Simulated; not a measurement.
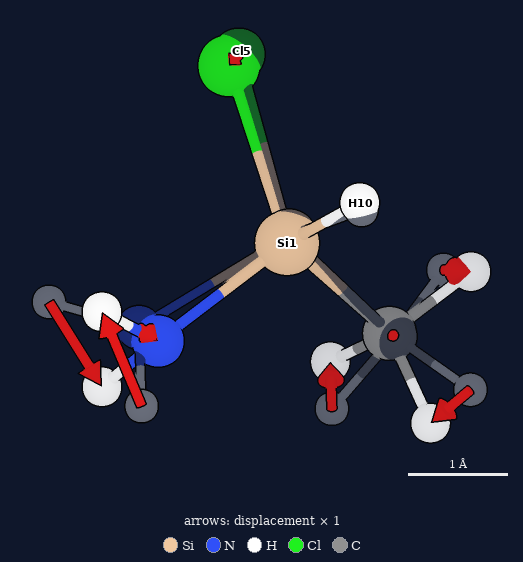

This is a relaxation of CH₆ClNSi. The starting structure is drawn faded, the final one solid; red arrows show the displacements, at their true length. The two geometries are superimposed by the best rigid fit.

Style: ball-and-stick. Shown at a tilt.

The run prepares the start of a later molecular dynamics calculation, from a guessed geometry.

Method: RKS PBE0-D4/6-31G*. (no spin polarisation; force threshold 0.02 eV/Å; at most 40 steps)

> Atoms of which element are displaced furthest, and by how much?

Hydrogen: up to 1.06 Å, against 0.28 Å for nitrogen.

> What happened in the run?

Over 11 accepted moves (13 points after the start) the energy falls by 56.9 kJ/mol. Largest force component: 2.5 eV/Å at the start, 0.0068 eV/Å at the end. The line search rejected the trial steps at points 8, 11 of the run, counted from 0. The atom that moves furthest after the best rigid fit is an H atom (1.06 Å). By element the largest moves are H 1.06 Å, N 0.28 Å, Cl 0.16 Å, C 0.09 Å, Si 0.07 Å. Among the contacts that change: N–Si 1.820 → 1.717 Å, H–N 1.060 → 1.012 Å, Cl–Si 2.130 → 2.095 Å, H–Si 1.459 → 1.483 Å. Among the angles between lasting bonds that change: H–N–H 120.0° → 110.5°, C–Si–H 109.5° → 114.2°, N–Si–Cl 109.4° → 114.2°. Among other motions, groups turn about C–Si by about 35°. The run took 72 s on 1 thread of Arm Neoverse V1, on a shared host, peak memory 0.16 GiB.
